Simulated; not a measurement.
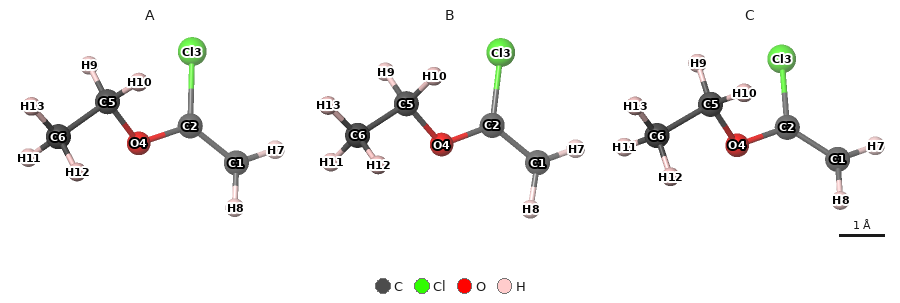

3 geometries from one relaxation of C4H7ClO, in shuffled order. Style: ball-and-stick. Shown at a tilt.

The run was meant to prepare an end point of a later path (hydrogen shift) calculation, from a guessed geometry; whether the relaxed structure still is that end point isn't judged here.

Theory: RKS PBE/6-31G*. (no spin polarisation; force threshold 0.02 eV/Å; at most 50 steps)

Question: Put them in the order of the run, from the start to the converged end.

Answer: B, A, C. They are steps 0, 4, 13, at +7.75 kcal/mol, +0.39 kcal/mol relative to the last. Cl3 moves most after the best rigid fit: 0.78 Å. Largest moves by element: Cl 0.78 Å, H 0.57 Å, C 0.20 Å, O 0.15 Å. Near-neighbour distances that change, for instance: C2–Cl3 1.704 → 1.790 Å, C1–H7 1.033 → 1.090 Å, O4–C5 1.404 → 1.453 Å, C6–H11 1.069 → 1.102 Å. Among the angles between lasting bonds that change: Cl3–C2–O4 120.8° → 115.7°, C5–C6–H13 114.5° → 109.8°, C2–C1–H8 114.5° → 119.0°. Among other motions, groups turn about C2–O4 by about 30°. After 12 accepted moves (13 points after the start) the energy has fallen by 7.75 kcal/mol. The largest force component goes from 2.9 to 0.0043 eV/Å. The line search rejected the trial step at point 12 of the run, counted from 0. The run took 35 s on 2 threads of Arm Neoverse V2 (shared host), peak memory 0.15 GiB.
